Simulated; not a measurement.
# 6-layer 2H-MoTe2 (2H stacking) in a perpendicular field

Aim: how the 6-layer 2H-MoTe2 (2H stacking) screens a field along its normal, and what the field does to its bands. A positive field points along +c.

Program: an electronic-structure code. Level of theory: plane-wave DFT, PBE-D3(BJ), built-in PAW. Results are calculated unless marked as measured.

### Step 1. The starting structure

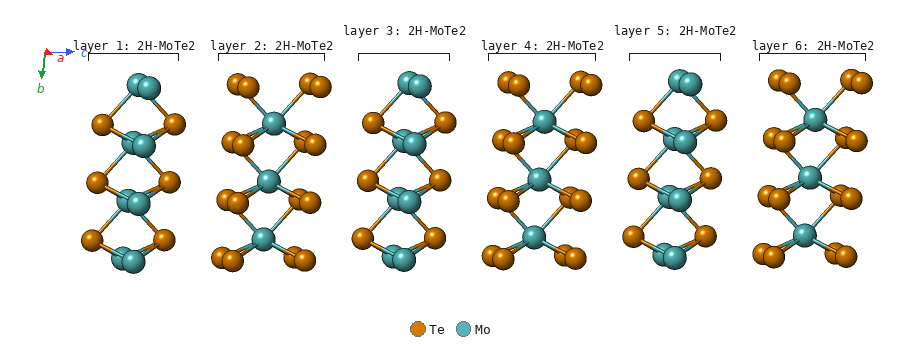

The starting structure, seen from the side, with the c axis across the page (tellurium orange, molybdenum teal). 1×3×1 cells are drawn. Bonds to atoms that aren't drawn are left out. Some periodic images of atoms are drawn too.

The cell holds 18 atoms: 12 Te and 6 Mo. Its edges and angles: a = 3.550 Å, b = 3.550 Å, c = 109.245 Å, α = 90.0°, β = 90.0°, γ = 120.0°. Regions: layer 1: 2H-MoTe2, 3 atoms (2 Te and 1 Mo); layer 2: 2H-MoTe2, 3 atoms (2 Te and 1 Mo); layer 3: 2H-MoTe2, 3 atoms (2 Te and 1 Mo); layer 4: 2H-MoTe2, 3 atoms (2 Te and 1 Mo); layer 5: 2H-MoTe2, 3 atoms (2 Te and 1 Mo); layer 6: 2H-MoTe2, 3 atoms (2 Te and 1 Mo). Vacuum lies along c.

### Step 2. Relaxing the slab

The starting cell is a guess, so the in-plane lattice and the atoms are relaxed first, with the slab cut off from its images along the normal.

Input file input.yaml:

```yaml
crystal:
  lattice:
    - [3.55, 0.0, 0.0]
    - [-1.775, 3.0743901834, 0.0]
    - [0.0, 0.0, 109.2446157833]
  atoms:
    - { symbol: Te, position: [0.3333333333, 0.6666666667, 0.3208396107] }
    - { symbol: Mo, position: [0.0, 0.0, 0.3381132429] }
    - { symbol: Te, position: [0.3333333333, 0.6666666667, 0.3553868751] }
    - { symbol: Te, position: [0.0, 0.0, 0.3855943136] }
    - { symbol: Mo, position: [0.3333333333, 0.6666666667, 0.4028679458] }
    - { symbol: Te, position: [0.0, 0.0, 0.420141578] }
    - { symbol: Te, position: [0.3333333333, 0.6666666667, 0.4503490164] }
    - { symbol: Mo, position: [0.0, 0.0, 0.4676226486] }
    - { symbol: Te, position: [0.3333333333, 0.6666666667, 0.4848962808] }
    - { symbol: Te, position: [0.0, 0.0, 0.5151037192] }
    - { symbol: Mo, position: [0.3333333333, 0.6666666667, 0.5323773514] }
    - { symbol: Te, position: [0.0, 0.0, 0.5496509836] }
    - { symbol: Te, position: [0.3333333333, 0.6666666667, 0.579858422] }
    - { symbol: Mo, position: [0.0, 0.0, 0.5971320542] }
    - { symbol: Te, position: [0.3333333333, 0.6666666667, 0.6144056864] }
    - { symbol: Te, position: [0.0, 0.0, 0.6446131249] }
    - { symbol: Mo, position: [0.3333333333, 0.6666666667, 0.6618867571] }
    - { symbol: Te, position: [0.0, 0.0, 0.6791603893] }
  periodic: [true, true, false]
kpoints:
  mp_grid: { grid: [12, 12, 1] }
hamiltonian:
  xc: pbe
  dispersion: d3bj
scf:
  occupations: { method: fermi_dirac, width: 0.05 }
  convergence: { dr2_threshold: 1.0e-09 }
relax:
  f_tol: 0.004
  max_steps: 90
  cell: {}
output:
  write_potential: true
  write_density: true
  volumetric_format: npy
```

On the command line:

```console
$ dft run input.yaml --threads 4 --pin off --max-ram 16384MiB --backend cpu --events-out ev --progress --plain --runs-dir out
```

Numbers of over 12 decimals in the logs are rounded to 6 here.

The program printed:

```text
Warning: relax.cell: scf.convergence.dr2_threshold = 1e-9 eV is looser than the 7.45281973623e-11 eV advised for a relaxation that steers and ends on the stress (1e-10 eV for each atom of the cell: 18, times the square of relax.cell.stress_2d_tol = 0.05 N/m over 49.1 Å (the atoms' height at the walk's start and 5 Å past either face), 1.017e-2 GPa, over a crystal's default 0.05). What an SCF threshold leaves in a stress goes as its square root, and in the free energy as the threshold itself, and one threshold admits the most on a small cell: [figures from the program's tests cut] Set scf.convergence.dr2_threshold to 7.45281973623e-11 eV or tighter. [rest of the remark cut]
Engine: dft, aarch64-unknown-linux-gnu
Pseudopotentials: kind: paw
Pseudopotential: Te, paw, valence charge 16, recommended cutoff 420 eV (normal), Te.paw
Pseudopotential: Mo, paw, valence charge 14, recommended cutoff 420 eV (normal), Mo.paw
Functional definition: PBE
  parameter kappa = 0.804
  parameter beta = 0.066725
  exchange = pbe_x(kappa = kappa, mu = beta*pi^2/3)
  correlation = pbe_c(beta = beta)
Crystal: 18 atoms, lattice volume = 1192.305 Å³
Basis set: ecut = 420 eV, 23051 PW (Γ), exchange–correlation on 48×48×1500 points (8 copies of the dense FFT grid, shifted against one another)
Bands: 166, of which v1, the nominal top of the filled ones, is band 138 counted from 1 (137 counted from 0)
Symmetry: 12 space group operations
Space group: P-3m1 (ITA 164), of the structure as read, at distance tolerance 1.1e-4 Å
k-points: 19 of 144
Non-local potential: Te, projectors of the file, l = 0: 2, l = 1: 2, l = 2: 2, l = 3: 2
Non-local potential: Mo, projectors of the file, l = 0: 3, l = 1: 2, l = 2: 2, l = 3: 1
PAW form: soft (Blöchl's): semilocal exchange-correlation on the pseudo side does not see the compensation charge
PAW one-centre angular grid: Te, 590 points (default); XC on 64 Gauss nodes
PAW one-centre angular grid: Mo, 590 points (default); XC on 64 Gauss nodes
Initial density: superposition of atomic densities (neutral atoms: chi_scale 0, normalization atom), corrected by the library's trained network
Initial wavefunctions: pseudopotential atomic-orbital guess
Functional: x = pbe(κ = 0.804, μ = 0.219515), c = pbe(β = 0.066725)
SCF iter   1: F=—  HF=-113508.758457 eV  |F-HF|=—  |Δ(HF+E_count)|=         —  Δρ=2.73e-3  dr2=1.64e-1  ethr=1.77e-3  ⟨swp⟩=11.6  Hψ=17770  notcnv=0  defer=39
preconditioner: auto → Resta (q_TF=auto, 2.138 Å⁻¹)  ε∞=3.6  [insulator: Δε(μ)=0.672 eV  Ē_g=6.877 eV  σ=0.050 eV  W_gap=1.00  n_scr=200 (ndim 8)  ℏωp=11.2 eV  f_vac=0.607  D(μ)=0.01/eV (n_scr^D=0)  ε∞_Penn≈3.6  vacuum switching on, ρ_ref=3.4e-3 e/Å³]
SCF iter   2: F=—  HF=-113508.782052 eV  |F-HF|=—  |Δ(HF+E_count)|=   2.36e-2  Δρ=1.77e-3  dr2=2.44e-1  ethr=5.95e-5  ⟨swp⟩=3.3  Hψ=6751  notcnv=0  defer=201
SCF iter   3: F=—  HF=-113508.772790 eV  |F-HF|=—  |Δ(HF+E_count)|=   9.26e-3  Δρ=1.16e-3  dr2=2.05e-2  ethr=5.95e-5  ⟨swp⟩=3.3  Hψ=5151  notcnv=0  defer=197
SCF iter   4: F=—  HF=-113508.781403 eV  |F-HF|=—  |Δ(HF+E_count)|=   8.61e-3  Δρ=6.61e-4  dr2=3.66e-2  ethr=7.41e-6  ⟨swp⟩=3.2  Hψ=5398  notcnv=0  defer=195
SCF iter   5: F=—  HF=-113508.779266 eV  |F-HF|=—  |Δ(HF+E_count)|=   2.14e-3  Δρ=1.06e-4  dr2=2.29e-4  ethr=7.41e-6  ⟨swp⟩=2.7  Hψ=4168  notcnv=0  defer=197
SCF iter   6: F=—  HF=-113508.779367 eV  |F-HF|=—  |Δ(HF+E_count)|=   1.02e-4  Δρ=1.37e-4  dr2=7.40e-4  ethr=8.31e-8  ⟨swp⟩=4.0  Hψ=6263  notcnv=0  defer=197
SCF iter   7: F=—  HF=-113508.779315 eV  |F-HF|=—  |Δ(HF+E_count)|=   5.24e-5  Δρ=2.82e-5  dr2=1.31e-5  ethr=8.31e-8  ⟨swp⟩=2.5  Hψ=4024  notcnv=0  defer=197
SCF iter   8: F=—  HF=-113508.780196 eV  |F-HF|=—  |Δ(HF+E_count)|=   8.81e-4  Δρ=1.85e-5  dr2=1.86e-5  ethr=4.73e-9  ⟨swp⟩=3.1  Hψ=5656  notcnv=0  defer=200
SCF iter   9: F=—  HF=-113508.780197 eV  |F-HF|=—  |Δ(HF+E_count)|=   8.77e-7  Δρ=1.84e-5  dr2=1.61e-5  ethr=4.73e-9  ⟨swp⟩=2.8  Hψ=4219  notcnv=0  defer=200
SCF iter  10: F=—  HF=-113508.780196 eV  |F-HF|=—  |Δ(HF+E_count)|=   1.00e-6  Δρ=5.14e-6  dr2=8.68e-7  ethr=4.73e-9  ⟨swp⟩=2.4  Hψ=3881  notcnv=0  defer=200
SCF iter  11: F=—  HF=-113508.780196 eV  |F-HF|=—  |Δ(HF+E_count)|=   2.22e-8  Δρ=3.10e-6  dr2=5.50e-7  ethr=3.14e-10  ⟨swp⟩=3.2  Hψ=4750  notcnv=0  defer=200
SCF iter  12: F=—  HF=-113508.780196 eV  |F-HF|=—  |Δ(HF+E_count)|=   3.15e-8  Δρ=1.04e-6  dr2=2.06e-8  ethr=1.99e-10  ⟨swp⟩=2.8  Hψ=4083  notcnv=0  defer=200
SCF iter  13: F=—  HF=-113508.780196 eV  |F-HF|=—  |Δ(HF+E_count)|=   5.97e-9  Δρ=6.25e-7  dr2=3.41e-8  ethr=7.48e-12  ⟨swp⟩=3.8  Hψ=5708  notcnv=0  defer=200
SCF iter  14: F=—  HF=-113508.780196 eV  |F-HF|=—  |Δ(HF+E_count)|=   7.09e-9  Δρ=2.80e-7  dr2=4.06e-9  ethr=7.48e-12  ⟨swp⟩=2.7  Hψ=3855  notcnv=0  defer=200
SCF iter  15: F=—  HF=-113508.780196 eV  |F-HF|=—  |Δ(HF+E_count)|=   2.34e-9  Δρ=1.32e-7  dr2=1.92e-9  ethr=1.47e-12  ⟨swp⟩=3.1  Hψ=4376  notcnv=0  defer=200
SCF iter  16: F=-113508.780196 eV  HF=-113508.780196 eV  |F-HF|=6.52e-9  |Δ(HF+E_count)|=   2.62e-9  Δρ=7.64e-8  dr2=2.36e-10  ethr=1.00e-12  ⟨swp⟩=10.8  Hψ=18067  notcnv=0
SCF 1 converged in 16 iterations: F = -113508.780196 eV  dr2 = 2.36e-10
  greatest PAW one-centre occupation: 0.998 electrons in one spin orbital (limit 2), on the Mo atom at site 10 (counted from 0), in its partial waves of l = 0
relax step   1: F+E_penalty+E_count = -113508.78019596 eV  Δ(F+E_penalty+E_count) = +0.000e0 eV  max|allowed force component| = 1.078e0 eV/Å  Δτ_max = 0.0000 Å  P = -21.485 N/m  Ω = 1192.305 Å³  fix = [c, alpha, beta]  reactions: c -0.000 N/m  (16 SCF iters, accepted)
Crystal: 18 atoms, lattice volume = 1145.177 Å³
Basis set: ecut = 420 eV, 22307 PW (Γ), exchange–correlation on 48×48×1500 points (8 copies of the dense FFT grid, shifted against one another)
Initial density: handed on by an earlier stage of this run
Initial wavefunctions: those handed on with the density
iter 1 solved again at ethr=6.99e-4 eV; its pass at ethr=3.10e-3 eV (dr2=1.93e0 eV) is discarded
SCF iter   1: F=—  HF=-113508.361087 eV  |F-HF|=—  |Δ(HF+E_count)|=         —  Δρ=9.05e-3  dr2=1.95e0  ethr=6.99e-4  ⟨swp⟩=4.7  Hψ=19806  notcnv=0  defer=1
preconditioner: auto → Resta (q_TF=auto, 2.152 Å⁻¹)  ε∞=3.3  [insulator: Δε(μ)=0.725 eV  Ē_g=7.512 eV  σ=0.050 eV  W_gap=1.00  n_scr=188 (ndim 8)  ℏωp=11.4 eV  f_vac=0.611  D(μ)=0.00/eV (n_scr^D=0)  ε∞_Penn≈3.3  vacuum switching on, ρ_ref=4.1e-3 e/Å³]
SCF iter   2: F=—  HF=-113508.297680 eV  |F-HF|=—  |Δ(HF+E_count)|=   6.34e-2  Δρ=7.07e-3  dr2=1.54e0  ethr=6.99e-4  ⟨swp⟩=5.1  Hψ=5914  notcnv=0
[...]
eigensolver tolerance schedule: the retry pair's looser diagonalisation over-reported the residual by 1794.90 of it (diagonalisation noise at 0.65 of the residual, at the tolerance the schedule requests for it); recorded, not acted on — ethr = c·dr2/N_el stays at c = 1.0e-1
preconditioner: auto → Resta (q_TF=auto, 2.148 Å⁻¹)  ε∞=3.5  [insulator: Δε(μ)=0.691 eV  Ē_g=7.240 eV  σ=0.050 eV  W_gap=1.00  n_scr=188 (ndim 8)  ℏωp=11.3 eV  f_vac=0.619  D(μ)=0.01/eV (n_scr^D=0)  ε∞_Penn≈3.5  vacuum switching on, ρ_ref=3.8e-3 e/Å³]
SCF iter   2: F=—  HF=-113509.493440 eV  |F-HF|=—  |Δ(HF+E_count)|=   6.37e-4  Δρ=1.24e-5  dr2=3.42e-7  ethr=3.80e-10  ⟨swp⟩=4.9  Hψ=10295  notcnv=0  defer=1
SCF iter   3: F=—  HF=-113509.493441 eV  |F-HF|=—  |Δ(HF+E_count)|=   4.50e-7  Δρ=5.47e-6  dr2=6.98e-7  ethr=1.24e-10  ⟨swp⟩=3.0  Hψ=6520  notcnv=0  defer=1
SCF iter   4: F=—  HF=-113509.493441 eV  |F-HF|=—  |Δ(HF+E_count)|=   5.82e-8  Δρ=2.18e-6  dr2=2.64e-8  ethr=1.24e-10  ⟨swp⟩=3.0  Hψ=4900  notcnv=0  defer=1
SCF iter   5: F=—  HF=-113509.493441 eV  |F-HF|=—  |Δ(HF+E_count)|=   9.14e-9  Δρ=3.72e-7  dr2=2.92e-9  ethr=9.57e-12  ⟨swp⟩=3.1  Hψ=5443  notcnv=0  defer=1
SCF iter   6: F=—  HF=-113509.493441 eV  |F-HF|=—  |Δ(HF+E_count)|=   1.60e-9  Δρ=1.90e-7  dr2=1.40e-9  ethr=1.00e-12  ⟨swp⟩=20.2  Hψ=26891  notcnv=0
SCF iter   7: F=-113509.493441 eV  HF=-113509.493441 eV  |F-HF|=9.31e-10  |Δ(HF+E_count)|=   1.40e-9  Δρ=8.12e-8  dr2=2.69e-10  ethr=1.00e-12  ⟨swp⟩=8.4  Hψ=14714  notcnv=0
SCF 12 converged in 7 iterations: F = -113509.493441 eV  dr2 = 2.69e-10
relax step  12: F+E_penalty+E_count = -113509.49344074 eV  Δ(F+E_penalty+E_count) = +2.601e-3 eV  max|allowed force component| = 1.351e-3 eV/Å  Δτ_max = 0.0000 Å  P = -0.010 N/m  Ω = 1157.655 Å³  fix = [c, alpha, beta]  reactions: c -0.000 N/m  stress off target by 9.89e-3 N/m on what of the cell is left free  SCF on the basis re-selected at this cell (its energy is not comparable with the rows above)  (7 SCF iters)
basis re-selected at this cell: Δ(F+E_penalty+E_count) = +2.601e-3 eV, ΔP = +0.009 N/m vs the last step (what re-selecting the basis moved, of the pressure what is left beyond the Pulay correction that the steps carried, after the strain that the cell walked since its last selection, with what the two solves' SCF thresholds leave and, on support functions, any second-order correction that the steps lacked; it is no m [...]
WARN: The output density's exchange-correlation potential varies sharply where the density is thin. Do not read a vacuum level from v_tot or v_xc, or from such a field of the output density. On a cell that repeats whose density bears no net charge and no dipole along the vacuum's axis use v_es (v_loc + v_h of the components); under efield.dipole_correction with no amplitude use v_es + v_field, which holds any externa [...]
dispersion: the relaxed geometry stands within reach of a switch of an atom's C6, across which e_disp changes (each atom's share, over what another start of this relaxation can change, counted as every distance, over a cell that relax.cell.fix or crystal.periodic holds in part: site 4 (Mo), some 0.22 eV, crossed with farther neighbours; site 7 (Mo), some 0.22 eV, crossed with farther neighbours; site 10 (Mo), some 0. [...]
SCF converged after 7 iterations
Free energy (F): -113509.493441 eV
Harris-Foulkes:  -113509.493441 eV  (|F-HF|=9.31e-10)
Internal energy: -113509.493272 eV  (E = F + TS)
E sigma→0 (E₀):  -113509.493357 eV
Entropy (-TS):   -0.000168 eV (-0.009 meV/atom)
Fermi energy:    -4.292266 eV
--- Per-component energies (eV) ---
  E_band       = -8168.925324
  E_kinetic    = 4831.318656
  E_local      = -8921956.279834  (includes V_loc(G=0)·N_el)
  E_nonlocal   = -2857.873927
  E_hartree    = 4459939.392600
  E_xc         = -2599.437201
  E_vxc        = -2633.725270  (∫ρ·V_xc dr)
  E_paw        = -75161.836414  (= ΣΔE_a)
  E_vpaw       = -5431.108875  (= ΣTr[D̂ρ^β])
  E_aug_tail   = -0.001765  (compensation charges beyond the density's cutoff)
  E_ewald      = 4424304.715863
  E_disp       = -9.491249  (pairwise vdW)
  E_smearing   = -0.000168  (= −TS)
  E_closure    = 0.000000  (closes the sum)
  Σ components = -113509.493441   (vs F -113509.493441, Δ=0.00e0)
--- Forces (eV/Å), atoms counted from 1 ---
  atom   1  Te    -0.00000000     0.00000000    -0.00135131
  atom   2  Mo    -0.00000000    -0.00000000     0.00005862
  atom   3  Te    -0.00000000     0.00000000     0.00109631
  atom   4  Te    -0.00000000    -0.00000000    -0.00070941
  atom   5  Mo    -0.00000000     0.00000000     0.00009962
  atom   6  Te    -0.00000000    -0.00000000     0.00106469
  atom   7  Te     0.00000000     0.00000000    -0.00099785
  atom   8  Mo     0.00000000    -0.00000000    -0.00013514
  atom   9  Te     0.00000000     0.00000000     0.00046156
  atom  10  Te     0.00000000    -0.00000000    -0.00046156
  atom  11  Mo    -0.00000000     0.00000000     0.00013514
  atom  12  Te     0.00000000    -0.00000000     0.00099785
  atom  13  Te    -0.00000000     0.00000000    -0.00106469
  atom  14  Mo    -0.00000000    -0.00000000    -0.00009962
  atom  15  Te    -0.00000000     0.00000000     0.00070941
  atom  16  Te     0.00000000    -0.00000000    -0.00109631
  atom  17  Mo     0.00000000     0.00000000    -0.00005862
  atom  18  Te     0.00000000    -0.00000000     0.00135131
  max |Σ_I F_I| component: 8.10e-18 eV/Å
--- 2D stress c σ (N/m, compression-positive) ---
       -0.009890      -0.000000      -0.000000
       -0.000000      -0.009890      -0.000000
       -0.000000      -0.000000      -0.000000
  P = ½ c Tr σ = -0.0099 N/m
--- Band table (eV; the first three rows and the last of 19) ---
  k-point 0: bands = [... 134 lower, -4.7149, -4.6701, -4.6431, -4.6283, -1.7569, -1.7569, -1.7430, -1.7430, ... 24 higher]
  k-point 1: bands = [... 134 lower, -4.7275, -4.7115, -4.6900, -4.6665, -2.1203, -2.1132, -2.0985, -2.0747, ... 24 higher]
  k-point 2: bands = [... 134 lower, -5.0963, -5.0554, -4.9940, -4.9280, -2.8432, -2.8143, -2.7563, -2.6901, ... 24 higher]
  k-point 18: bands = [... 134 lower, -4.9119, -4.8430, -4.7742, -4.7250, -3.6347, -3.6347, -3.6288, -3.6288, ... 24 higher]
  the weakly bound empty levels are not read free of the cell's end (no_gap_told)
--- Relaxed structure (11 steps of the walk, 8 accepted, 1 SCFs on fresh bases) ---
  F+E_penalty+E_count = -113509.49344074 eV   max|allowed force component| = 1.351e-3 eV/Å   (the final SCF, on the basis selected at the relaxed cell)
  cell:  # Å, volume = 1157.6550 Å³
    - [3.498036, 0, 0]
    - [-1.749018, 3.029388, 0]
    - [0, 0, 109.2446157833]
  atoms:
    - { symbol: Te, position: [0.333333, 0.666667, 0.326640] }
    - { symbol: Mo, position: [9.25185853962003e-18, -5.08852219630634e-17, 0.343273] }
    - { symbol: Te, position: [0.333333, 0.666667, 0.359924] }
    - { symbol: Te, position: [9.251858539620048e-18, -5.08852219630634e-17, 0.389351] }
    - { symbol: Mo, position: [0.333333, 0.666667, 0.405980] }
    - { symbol: Te, position: [9.251858539620048e-18, -5.08852219630634e-17, 0.422609] }
    - { symbol: Te, position: [0.333333, 0.666667, 0.452037] }
    - { symbol: Mo, position: [9.251858539620039e-18, -5.0885221963063393e-17, 0.468665] }
    - { symbol: Te, position: [0.333333, 0.666667, 0.485293] }
    - { symbol: Te, position: [9.251858539620032e-18, -5.0885221963063406e-17, 0.514707] }
    - { symbol: Mo, position: [0.333333, 0.666667, 0.531335] }
    - { symbol: Te, position: [9.251858539620032e-18, -5.0885221963063406e-17, 0.547963] }
    - { symbol: Te, position: [0.333333, 0.666667, 0.577391] }
    - { symbol: Mo, position: [9.251858539620051e-18, -5.0885221963063393e-17, 0.594020] }
    - { symbol: Te, position: [0.333333, 0.666667, 0.610649] }
    - { symbol: Te, position: [9.251858539620017e-18, -5.08852219630634e-17, 0.640076] }
    - { symbol: Mo, position: [0.333333, 0.666667, 0.656727] }
    - { symbol: Te, position: [9.25185853962002e-18, -5.0885221963063406e-17, 0.673360] }
```

Elapsed: 24 min, on 4 threads of Arm Neoverse V1, shared host; peak memory 5.1 GiB.

Step by step:

```tsv
step	energy less that of the first step (eV)	largest force component (eV/Å)	volume (Å³)
1	0.0000	1.0780	1192.30
2	0.6800	1.9657	1145.18
3	-0.6292	0.2788	1145.81
4	-0.6680	0.1648	1151.14
5	-0.6958	0.0180	1154.05
6	-0.7115	0.0694	1157.09
7	-0.6820	0.1294	1158.85
8	-0.7151	0.0261	1157.54
9	-0.7127	0.0496	1158.16
10	-0.7158	0.0030	1157.48
11	-0.7158	0.0013	1157.66
12*	-0.7132	0.0014	1157.66
```

Relaxation steps marked * repeat the geometry before them on a plane-wave basis chosen anew for their cell, so energy and pressure can jump there. Relaxation steps 2, 7, 9 were tried and not accepted.

Forces are held to the 12 operations that the run works with; a distortion that breaks them can't arise in this run.

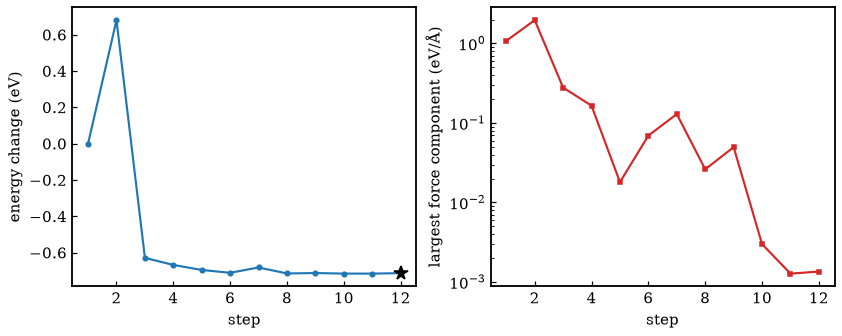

Energy and largest force along the relaxation. Stars mark steps on a basis chosen anew.

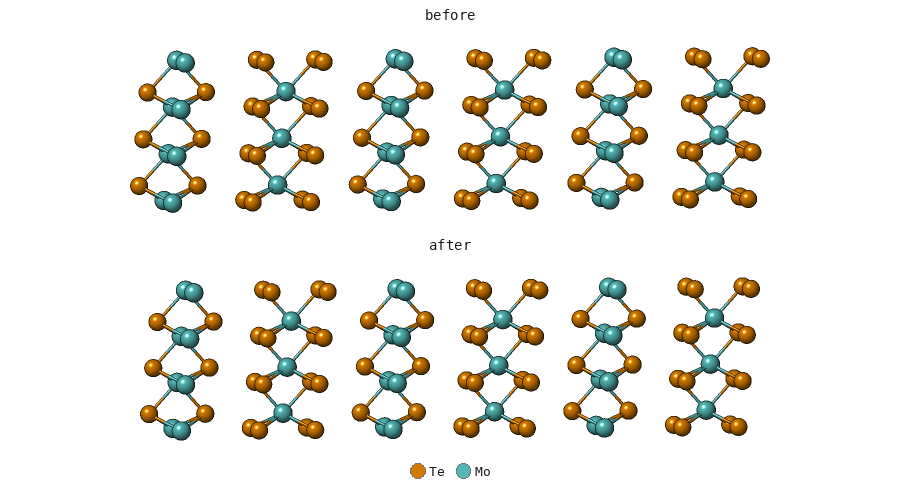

Before and after, at one scale. Bonds to atoms that aren't drawn are left out.

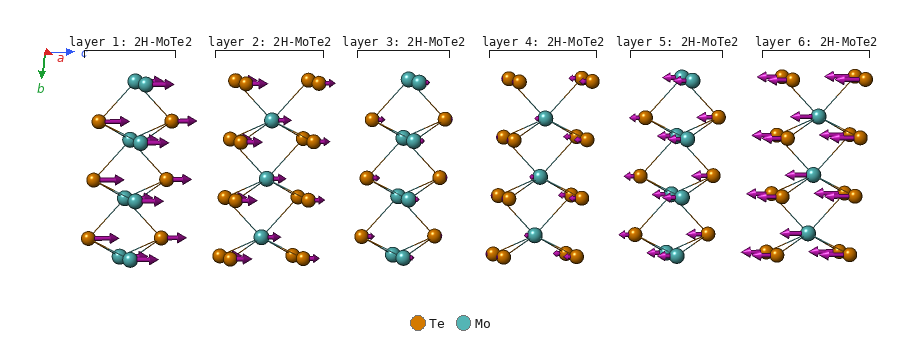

Displacements in the relaxation, exaggerated, measured against the changing cell; the longest in the cell stands for 0.63 Å. Bonds to atoms that aren't drawn are left out. 1×3×1 cells are drawn. Some periodic images of atoms are drawn too.

```tsv
cell as run	before	after	change
a (Å)	3.550	3.498	-1.5 %
b (Å)	3.550	3.498	-1.5 %
```

The atoms that moved most (Å, along periodic axes as changes of fractional coordinates times the final cell, across vacuum about the mean position):

```tsv
atom	dx	dy	dz	length
Te1	0.000	0.000	0.634	0.634
Te18	0.000	0.000	-0.634	0.634
Mo17	0.000	0.000	-0.564	0.564
Mo2	0.000	0.000	0.564	0.564
Te16	0.000	0.000	-0.496	0.496
Te3	0.000	0.000	0.496	0.496
Te4	0.000	0.000	0.410	0.410
Te15	0.000	0.000	-0.410	0.410
```

Numbers from this step:

- energy at zero smearing: -113509.4934 eV

The lattice constant a goes from 3.550 to 3.498 Å.

[end of part 1 of 3]

[Logs are printed without paths, hosts, clocks, repeated set-up lines and the standing remarks that a program may print on its own settings, such as how far it seeks lower states.]

[Hosts, paths, dates, database ids (printed as entryN), source tags and the programs' standing remarks are cut or masked in the printed files.]

[Maps of the electrostatic potential energy from the program leave out the sawtooth potential of an applied field or a dipole correction, so their vacuum need not be flat; planar profiles and work functions include it.]
